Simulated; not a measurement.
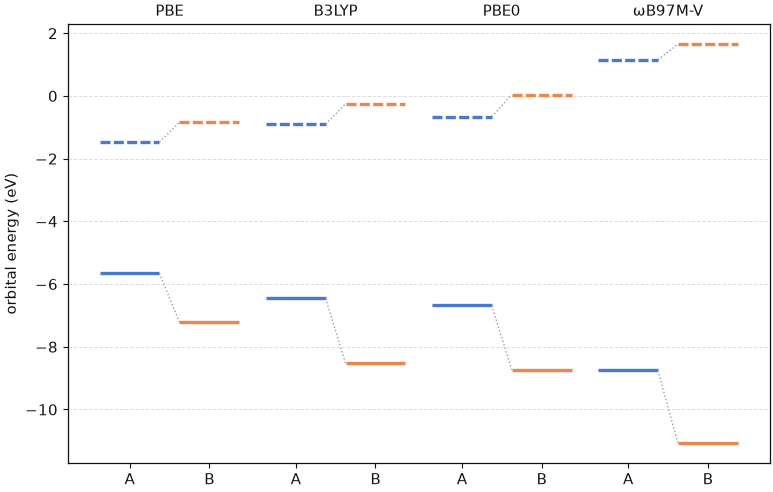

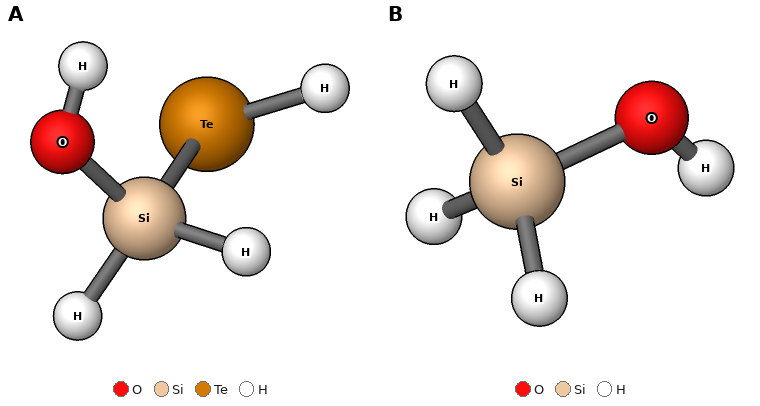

One change: A, SiH₄TeO (SMILES O[SiH2][TeH]), becomes B, SiH₄O (SMILES O[SiH3]). TeH on Si is replaced by H. HOMO (solid) and LUMO (dashed) computed in def2-TZVPP at PBE0-D4/def2-TZVP geometries, both minima by their frequencies, gas phase. Empty levels above zero depend strongly on the basis.

What does the change do to HOMO and LUMO?

PBE: the HOMO falls by 1.55 eV, the LUMO rises by 0.64 eV, and the separation goes from 4.18 to 6.38 eV. B3LYP: the HOMO falls by 2.07 eV, the LUMO rises by 0.65 eV, and the separation goes from 5.55 to 8.27 eV. PBE0: the HOMO falls by 2.05 eV, the LUMO rises by 0.70 eV, and the separation goes from 6.02 to 8.77 eV. ωB97M-V: the HOMO falls by 2.31 eV, the LUMO rises by 0.49 eV, and the separation goes from 9.91 to 12.71 eV.

Do the functionals agree on the effect?

They agree on the direction for both levels; the HOMO shift lies between −2.31 and −1.55 eV and the LUMO shift between 0.49 and 0.70 eV, while the separations themselves differ by up to 6.3 eV between functionals.

Known limits of this run: core potentials past krypton; spin-orbit coupling is left out, and with Te it can shift these values.
